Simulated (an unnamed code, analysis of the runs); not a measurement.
# Conductance against length: (CH2)2 chain with nitrile ends, between Ag (111) faces with adatoms, and longer members, part 4 of 5

Aim: the decay constant of the conductance with molecular length.

unnamed code; DFT PBE, plane waves, PAW; relaxation of a junction, electrodes held but for their tips (the session's first sound run).

So far, conductance of the junction (G₀): step 3 (transmission between the leads, 57 atoms, molecule alkane …) 0.00135; step 6 (63 atoms, molecule alkane C4, nitrile ends, units 4) 1.1e-4.

**9. Transmission between the leads, 69 atoms, molecule alkane C6, nitrile ends, units 6**

This step: DFT PBE, plane waves, PAW; transmission of a junction between electrodes (unnamed code).

The transmission is computed for this geometry in the same way.

input.yaml

```yaml
crystal:
  lattice:
    - [8.8034794258, 0.0, 0.0]
    - [4.4017397129, 7.6240368244, 0.0]
    - [0.0, 0.0, 29.2416782426]
  atoms:
    - { symbol: Ag, position: [0.833333333, 0.833333333, 0.0] }
    - { symbol: Ag, position: [0.833333333, 0.166666667, 0.0] }
    - { symbol: Ag, position: [0.833333333, 0.5, 0.0] }
    - { symbol: Ag, position: [0.166666667, 0.833333333, 0.0] }
    - { symbol: Ag, position: [0.166666667, 0.166666667, 0.0] }
    - { symbol: Ag, position: [0.166666667, 0.5, 0.0] }
    - { symbol: Ag, position: [0.5, 0.833333333, 0.0] }
    - { symbol: Ag, position: [0.5, 0.166666667, 0.0] }
    - { symbol: Ag, position: [0.5, 0.5, 0.0] }
    - { symbol: Ag, position: [0.944444444, 0.944444444, 0.081937965] }
    - { symbol: Ag, position: [0.944444444, 0.277777778, 0.081937965] }
    - { symbol: Ag, position: [0.944444444, 0.611111111, 0.081937965] }
    - { symbol: Ag, position: [0.277777778, 0.944444444, 0.081937965] }
    - { symbol: Ag, position: [0.277777778, 0.277777778, 0.081937965] }
    - { symbol: Ag, position: [0.277777778, 0.611111111, 0.081937965] }
    - { symbol: Ag, position: [0.611111111, 0.944444444, 0.081937965] }
    - { symbol: Ag, position: [0.611111111, 0.277777778, 0.081937965] }
    - { symbol: Ag, position: [0.611111111, 0.611111111, 0.081937965] }
    - { symbol: Ag, position: [0.055555556, 0.055555556, 0.163875931] }
    - { symbol: Ag, position: [0.055555556, 0.388888889, 0.163875931] }
    - { symbol: Ag, position: [0.055555556, 0.722222222, 0.163875931] }
    - { symbol: Ag, position: [0.388888889, 0.055555556, 0.163875931] }
    - { symbol: Ag, position: [0.388888889, 0.388888889, 0.163875931] }
    - { symbol: Ag, position: [0.388888889, 0.722222222, 0.163875931] }
    - { symbol: Ag, position: [0.722222222, 0.055555556, 0.163875931] }
    - { symbol: Ag, position: [0.722222222, 0.388888889, 0.163875931] }
    - { symbol: Ag, position: [0.722222222, 0.722222222, 0.163875931] }
    - { symbol: Ag, position: [0.5013892566, 0.5001103797, 0.2385953358] }
    - { symbol: "N", position: [0.4874580652, 0.5000434316, 0.3147908397] }
    - { symbol: C, position: [0.4332668002, 0.5000621356, 0.3509870739] }
    - { symbol: C, position: [0.3718501304, 0.5000705499, 0.3970823669] }
    - { symbol: C, position: [0.4990444629, 0.5000404368, 0.4332649592] }
    - { symbol: C, position: [0.4370068749, 0.5000217471, 0.4819942275] }
    - { symbol: C, position: [0.5629931251, 0.4999782529, 0.5180057725] }
    - { symbol: C, position: [0.5009555371, 0.4999595632, 0.5667350408] }
    - { symbol: C, position: [0.6281498696, 0.4999294501, 0.6029176331] }
    - { symbol: C, position: [0.5667331998, 0.4999378644, 0.6490129261] }
    - { symbol: "N", position: [0.5125419348, 0.4999565684, 0.6852091603] }
    - { symbol: H, position: [0.2404016411, 0.6160617782, 0.4010254363] }
    - { symbol: H, position: [0.3563465334, 0.3841062692, 0.4010228344] }
    - { symbol: H, position: [0.5139189718, 0.6155855424, 0.4278212281] }
    - { symbol: H, position: [0.6294510204, 0.3844854739, 0.4278137287] }
    - { symbol: H, position: [0.3058235344, 0.6156507476, 0.4870888087] }
    - { symbol: H, position: [0.4214155277, 0.3844104359, 0.4870792823] }
    - { symbol: H, position: [0.6941764656, 0.3843492524, 0.5129111913] }
    - { symbol: H, position: [0.5785844723, 0.6155895641, 0.5129207177] }
    - { symbol: H, position: [0.4860810282, 0.3844144576, 0.5721787719] }
    - { symbol: H, position: [0.3705489796, 0.6155145261, 0.5721862713] }
    - { symbol: H, position: [0.6436534666, 0.6158937308, 0.5989771656] }
    - { symbol: H, position: [0.7595983589, 0.3839382218, 0.5989745637] }
    - { symbol: Ag, position: [0.4986107434, 0.4998896203, 0.7614046642] }
    - { symbol: Ag, position: [0.277777778, 0.277777778, 0.836124069] }
    - { symbol: Ag, position: [0.277777778, 0.611111111, 0.836124069] }
    - { symbol: Ag, position: [0.277777778, 0.944444444, 0.836124069] }
    - { symbol: Ag, position: [0.611111111, 0.277777778, 0.836124069] }
    - { symbol: Ag, position: [0.611111111, 0.611111111, 0.836124069] }
    - { symbol: Ag, position: [0.611111111, 0.944444444, 0.836124069] }
    - { symbol: Ag, position: [0.944444444, 0.277777778, 0.836124069] }
    - { symbol: Ag, position: [0.944444444, 0.611111111, 0.836124069] }
    - { symbol: Ag, position: [0.944444444, 0.944444444, 0.836124069] }
    - { symbol: Ag, position: [0.388888889, 0.388888889, 0.918062035] }
    - { symbol: Ag, position: [0.388888889, 0.722222222, 0.918062035] }
    - { symbol: Ag, position: [0.388888889, 0.055555556, 0.918062035] }
    - { symbol: Ag, position: [0.722222222, 0.388888889, 0.918062035] }
    - { symbol: Ag, position: [0.722222222, 0.722222222, 0.918062035] }
    - { symbol: Ag, position: [0.722222222, 0.055555556, 0.918062035] }
    - { symbol: Ag, position: [0.055555556, 0.388888889, 0.918062035] }
    - { symbol: Ag, position: [0.055555556, 0.722222222, 0.918062035] }
    - { symbol: Ag, position: [0.055555556, 0.055555556, 0.918062035] }
kpoints:
  mp_grid: { grid: [4, 4, 1] }
scf:
  occupations: { method: fermi_dirac, width: 0.1 }
hamiltonian:
  xc: pbe
output:
  transmission: { leads: [[60, 8]], e_range: [-0.7, 0.7], de: 0.035, kmesh: [4, 4] }
  dos: { projected: true, e_range: [-5, 4] }
  write_potential: true
  write_density: true
  volumetric_format: npy
```

Command:

```bash
$ dft run input.yaml --threads 16 --pin off --max-ram 61440MiB --backend cuda --events-out ev --progress --plain --runs-dir out --max-vram 78GiB
```

Numbers of over 12 decimals in the logs are rounded to 6 here.

Log:

```text
[...]
Crystal: 69 atoms, lattice volume = 1962.644 Å³
Basis set: ecut = 420 eV, 38311 PW (Γ)
Bands: 569, of which v1, the nominal top of the filled ones, is band 474 counted from 1 (473 counted from 0)
Symmetry: 2 space group operations
[...]
k-points: 10 of 16
[...]
transmission: 370 of 370 steps passed
[...]
SCF converged after 15 iterations
[...]
--- Transmission ---
  basis      : 583 plane waves across, 37 finite elements along
  points     : 10, standing for a mesh of 4 x 4
  on the GPU : 10 of these points
[...]
filled         : 32.1 meV under the level at which it is neutral
    channels       : 7.687500e0 a spin
[...]
junction   : crystal 0 to crystal 0, 0.50 to 27.35 Å
    transmission   : 3.479591e-5 a spin
[...]
resistance     : 2.3499e2 Ω µm² beyond half of each lead's own
```

The job ended after 3.4 min (1 × NVIDIA GB200 with 16 threads of Arm Neoverse V2, shared host; peak memory 16 GiB).

The transmission, one spin by energy, zero at the Fermi level:

| energy (eV) | transmission, one spin |
| --- | --- |
| -0.700 | 2.6e-6 |
| -0.630 | 3.1e-6 |
| -0.525 | 4.3e-6 |
| -0.455 | 5.6e-6 |
| -0.385 | 7.1e-6 |
| -0.280 | 1.1e-5 |
| -0.210 | 1.4e-5 |
| -0.140 | 1.8e-5 |
| -0.035 | 2.9e-5 |
| 0.000 | 3.5e-5 |
| 0.035 | 4.2e-5 |
| 0.140 | 9.6e-5 |
| 0.210 | 2.3e-4 |
| 0.280 | 9.3e-4 |
| 0.385 | 7.8e-4 |
| 0.455 | 0.0226 |
| 0.525 | 0.00264 |
| 0.630 | 0.122 |
| 0.700 | 0.0542 |

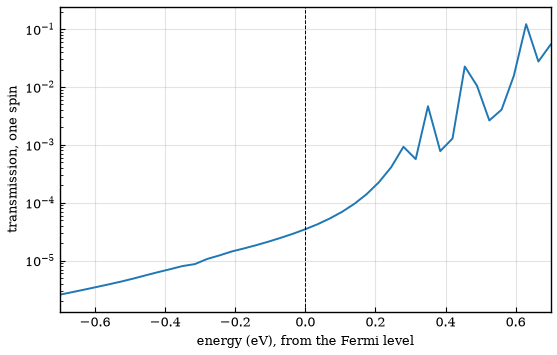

Transmission, one spin against energy.

The conductance is 3.7e-5 G₀. The conductance is 0.33 times that of the last run that gave one. The lead's Hamiltonian steps by 69.7 meV, which the program calls too much for a lead. The largest term of the program's error estimate is over 1000 %, from band edges of the leads and from resonances.

**10. Landauer integrals, 69 atoms**

This step: Landauer integrals over the computed T(E), interpolated linearly between its energies (analysis of the runs above).

The thermopower is -46.6 μV/K. The Lorenz ratio is 1.18, where the Wiedemann-Franz law gives 1. These values rest on a semilocal level alignment and on the mesh across the current. Moving the level by up to 0.1 eV either way gives -83 to -33 μV/K.

**11. Relaxing the junction, 75 atoms, molecule alkane C8, nitrile ends, units 8**

This step: DFT PBE, plane waves, PAW; relaxation of a junction, electrodes held but for their tips (unnamed code).

System of this step: (CH2)8 chain with nitrile ends, between Ag (111) faces with adatoms. The cell holds 75 atoms: 47 Ag, 2 N, 10 C and 16 H. Cell: a = 8.803 Å, b = 8.803 Å, c = 31.415 Å, α = 90.0°, β = 90.0°, γ = 60.0°. Electrodes: Ag (111) 3x3 face with an adatom; the apex atoms were set 17.374 Å apart; the free molecule is N#CCCCCCCCCC#N. Regions: lower lead, 28 atoms (28 Ag); bridge, 28 atoms (2 N, 10 C and 16 H); upper lead, 19 atoms (19 Ag). The structure is stacked along c, and the current runs across the ab planes.

The bridge and the electrodes' tips relax, while 45 atoms stay at the lead's spacing, so that the ends still repeat as a lead.

input.yaml

```yaml
crystal:
  lattice:
    - [8.8034794258, 0.0, 0.0]
    - [4.4017397129, 7.6240368244, 0.0]
    - [0.0, 0.0, 31.4148808635]
  atoms:
    - { symbol: Ag, position: [0.833333333, 0.833333333, 0.0] }
    - { symbol: Ag, position: [0.833333333, 0.166666667, 0.0] }
    - { symbol: Ag, position: [0.833333333, 0.5, 0.0] }
    - { symbol: Ag, position: [0.166666667, 0.833333333, 0.0] }
    - { symbol: Ag, position: [0.166666667, 0.166666667, 0.0] }
    - { symbol: Ag, position: [0.166666667, 0.5, 0.0] }
    - { symbol: Ag, position: [0.5, 0.833333333, 0.0] }
    - { symbol: Ag, position: [0.5, 0.166666667, 0.0] }
    - { symbol: Ag, position: [0.5, 0.5, 0.0] }
    - { symbol: Ag, position: [0.944444444, 0.944444444, 0.076269702] }
    - { symbol: Ag, position: [0.944444444, 0.277777778, 0.076269702] }
    - { symbol: Ag, position: [0.944444444, 0.611111111, 0.076269702] }
    - { symbol: Ag, position: [0.277777778, 0.944444444, 0.076269702] }
    - { symbol: Ag, position: [0.277777778, 0.277777778, 0.076269702] }
    - { symbol: Ag, position: [0.277777778, 0.611111111, 0.076269702] }
    - { symbol: Ag, position: [0.611111111, 0.944444444, 0.076269702] }
    - { symbol: Ag, position: [0.611111111, 0.277777778, 0.076269702] }
    - { symbol: Ag, position: [0.611111111, 0.611111111, 0.076269702] }
    - { symbol: Ag, position: [0.055555556, 0.055555556, 0.152539405] }
    - { symbol: Ag, position: [0.055555556, 0.388888889, 0.152539405] }
    - { symbol: Ag, position: [0.055555556, 0.722222222, 0.152539405] }
    - { symbol: Ag, position: [0.388888889, 0.055555556, 0.152539405] }
    - { symbol: Ag, position: [0.388888889, 0.388888889, 0.152539405] }
    - { symbol: Ag, position: [0.388888889, 0.722222222, 0.152539405] }
    - { symbol: Ag, position: [0.722222222, 0.055555556, 0.152539405] }
    - { symbol: Ag, position: [0.722222222, 0.388888889, 0.152539405] }
    - { symbol: Ag, position: [0.722222222, 0.722222222, 0.152539405] }
    - { symbol: Ag, position: [0.5, 0.5, 0.223470228] }
    - { symbol: "N", position: [0.443765744, 0.48017274, 0.294504105] }
    - { symbol: C, position: [0.41553525, 0.470219139, 0.330164245] }
    - { symbol: C, position: [0.379704501, 0.457724364, 0.375308183] }
    - { symbol: C, position: [0.51484294, 0.468112264, 0.403849059] }
    - { symbol: C, position: [0.478234699, 0.455705011, 0.450949474] }
    - { symbol: C, position: [0.613855821, 0.465730659, 0.479451538] }
    - { symbol: C, position: [0.577323914, 0.453393251, 0.526585859] }
    - { symbol: C, position: [0.713400032, 0.463242224, 0.554980891] }
    - { symbol: C, position: [0.691924356, 0.436665186, 0.602312618] }
    - { symbol: C, position: [0.522668176, 0.584012242, 0.621625655] }
    - { symbol: C, position: [0.516243449, 0.558927405, 0.667706509] }
    - { symbol: "N", position: [0.510814421, 0.539232171, 0.704078375] }
    - { symbol: H, position: [0.247688597, 0.563965735, 0.383297755] }
    - { symbol: H, position: [0.381592545, 0.33391461, 0.38093961] }
    - { symbol: H, position: [0.646971999, 0.361884478, 0.395728517] }
    - { symbol: H, position: [0.513526631, 0.591679772, 0.397981023] }
    - { symbol: H, position: [0.34655766, 0.562428854, 0.459100554] }
    - { symbol: H, position: [0.479968824, 0.33204116, 0.456831318] }
    - { symbol: H, position: [0.745478578, 0.358959524, 0.471275346] }
    - { symbol: H, position: [0.612220793, 0.589349963, 0.473570505] }
    - { symbol: H, position: [0.579030816, 0.329762601, 0.532470838] }
    - { symbol: H, position: [0.44552171, 0.56025403, 0.534426528] }
    - { symbol: H, position: [0.707326997, 0.58967084, 0.550387947] }
    - { symbol: H, position: [0.845021691, 0.36144148, 0.545096934] }
    - { symbol: H, position: [0.698029643, 0.310131959, 0.606913033] }
    - { symbol: H, position: [0.804773085, 0.427787993, 0.619463831] }
    - { symbol: H, position: [0.513765335, 0.710896751, 0.615685404] }
    - { symbol: H, position: [0.408245393, 0.588271045, 0.606667312] }
    - { symbol: Ag, position: [0.5, 0.5, 0.776529772] }
    - { symbol: Ag, position: [0.277777778, 0.277777778, 0.847460595] }
    - { symbol: Ag, position: [0.277777778, 0.611111111, 0.847460595] }
    - { symbol: Ag, position: [0.277777778, 0.944444444, 0.847460595] }
    - { symbol: Ag, position: [0.611111111, 0.277777778, 0.847460595] }
    - { symbol: Ag, position: [0.611111111, 0.611111111, 0.847460595] }
    - { symbol: Ag, position: [0.611111111, 0.944444444, 0.847460595] }
    - { symbol: Ag, position: [0.944444444, 0.277777778, 0.847460595] }
    - { symbol: Ag, position: [0.944444444, 0.611111111, 0.847460595] }
    - { symbol: Ag, position: [0.944444444, 0.944444444, 0.847460595] }
    - { symbol: Ag, position: [0.388888889, 0.388888889, 0.923730298] }
    - { symbol: Ag, position: [0.388888889, 0.722222222, 0.923730298] }
    - { symbol: Ag, position: [0.388888889, 0.055555556, 0.923730298] }
    - { symbol: Ag, position: [0.722222222, 0.388888889, 0.923730298] }
    - { symbol: Ag, position: [0.722222222, 0.722222222, 0.923730298] }
    - { symbol: Ag, position: [0.722222222, 0.055555556, 0.923730298] }
    - { symbol: Ag, position: [0.055555556, 0.388888889, 0.923730298] }
    - { symbol: Ag, position: [0.055555556, 0.722222222, 0.923730298] }
    - { symbol: Ag, position: [0.055555556, 0.055555556, 0.923730298] }
kpoints:
  mp_grid: { grid: [2, 2, 1] }
scf:
  occupations: { method: fermi_dirac, width: 0.1 }
hamiltonian:
  xc: pbe
relax:
  constraints:
    - { sites: [0, 1, 2, 3, 4, 5, 6, 7, 8, 9, 10, 11, 12, 13, 14, 15, 16, 17, 18, 19, 20, 21, 22, 23, 24, 25, 26, 57, 58, 59, 60, 61, 62, 63, 64, 65, 66, 67, 68, 69, 70, 71, 72, 73, 74] }
  f_tol: 0.05
  max_steps: 35
```

Log:

```text
[...]
Crystal: 75 atoms, lattice volume = 2108.506 Å³
Basis set: ecut = 420 eV, 41259 PW (Γ), exchange–correlation on 120×120×432 points (8 copies of the dense FFT grid, shifted against one another)
Bands: 576, of which v1, the nominal top of the filled ones, is band 480 counted from 1 (479 counted from 0)
Symmetry: 1 space group operations
[...]
k-points: 4
[...]
- { symbol: H, position: [0.755120, 0.364775, 0.473966] }
    - { symbol: H, position: [0.617762, 0.593678, 0.477608] }
[...]
- { symbol: H, position: [0.694445, 0.298387, 0.609266] }
    - { symbol: H, position: [0.804674, 0.410396, 0.624552] }
    - { symbol: H, position: [0.520974, 0.696847, 0.624576] }
    - { symbol: H, position: [0.406420, 0.588767, 0.608710] }
[...]
- { symbol: Ag, position: [0.722222, 0.055556, 0.923730] }
    - { symbol: Ag, position: [0.055556, 0.388889, 0.923730] }
    - { symbol: Ag, position: [0.055556, 0.722222, 0.923730] }
    - { symbol: Ag, position: [0.055556, 0.055556, 0.923730] }
```

Run time: 14 s. Hardware: 1 × NVIDIA GB200 with 16 threads; peak memory 1.7 GiB.

Step by step:

| step | energy less that of the first step (eV) | largest force component (eV/Å) |
| --- | --- | --- |
| 1 | 0.0000 | 0.6588 |
| 2 | -0.0556 | 0.2471 |
| 3 | -0.0708 | 0.1147 |
| 4 | -0.0822 | 0.0751 |
| 5 | -0.0900 | 0.1146 |
| 6 | -0.0957 | 0.1062 |
| 7 | -0.0967 | 0.0463 |
| 8 | -0.0967 | 0.0460 |

The atoms that moved most (Å):

| atom | dx | dy | dz | length |
| --- | --- | --- | --- | --- |
| N29 | 0.484 | 0.154 | -0.014 | 0.508 |
| N40 | -0.312 | -0.268 | 0.056 | 0.415 |
| C30 | 0.374 | 0.114 | -0.051 | 0.395 |
| H42 | 0.287 | 0.050 | -0.181 | 0.343 |
| C31 | 0.289 | 0.067 | -0.095 | 0.312 |
| H55 | 0.002 | -0.107 | 0.279 | 0.299 |
| C39 | -0.212 | -0.179 | 0.086 | 0.291 |
| H41 | 0.244 | 0.048 | -0.143 | 0.287 |

The largest force component on a free atom ends at 0.046 eV/Å, under the limit of 0.05. The apex atoms end 17.43 Å apart, and their nearest bridge atoms lie at 2.25 Å (Ag–N) and 2.25 Å (Ag–N).

[end of part 4 of 5]

[Logs are printed without paths, hosts, clocks, repeated set-up lines and the standing remarks that a program may print on its own settings, such as how far it seeks lower states.]

[Hosts, paths, dates, database ids (printed as entryN), source tags and the programs' standing remarks are cut or masked in the printed files.]
